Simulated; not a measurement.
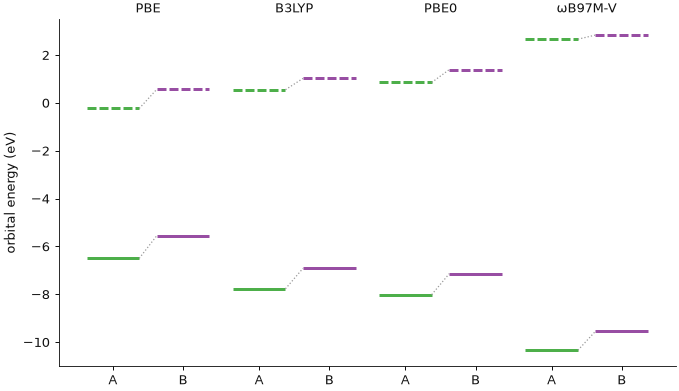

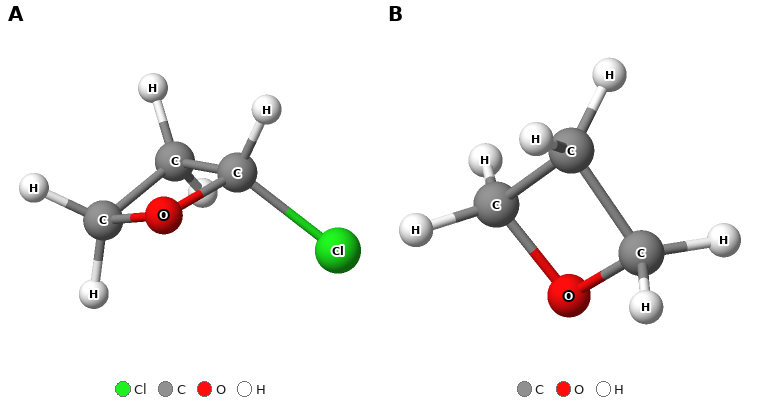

One change: A, C₃H₅ClO (SMILES Cl[C@H]1CCO1), becomes B, C₃H₆O (SMILES C1COC1). Cl on C is replaced by H. HOMO (solid) and LUMO (dashed) computed in def2-TZVPP at PBE0-D4/def2-TZVP geometries, both minima by their frequencies, gas phase. Empty levels above zero depend strongly on the basis.

### What does the change do to HOMO and LUMO?

PBE: the HOMO rises by 0.95 eV, the LUMO rises by 0.80 eV, and the separation goes from 6.27 to 6.12 eV. B3LYP: the HOMO rises by 0.86 eV, the LUMO rises by 0.48 eV, and the separation goes from 8.32 to 7.94 eV. PBE0: the HOMO rises by 0.88 eV, the LUMO rises by 0.54 eV, and the separation goes from 8.87 to 8.53 eV. ωB97M-V: the HOMO rises by 0.79 eV, the LUMO rises by 0.17 eV, and the separation goes from 13.00 to 12.38 eV.

### Do the functionals agree on the effect?

They agree on the direction for both levels; the HOMO shift lies between 0.79 and 0.95 eV and the LUMO shift between 0.17 and 0.80 eV, while the separations themselves differ by up to 6.7 eV between functionals.
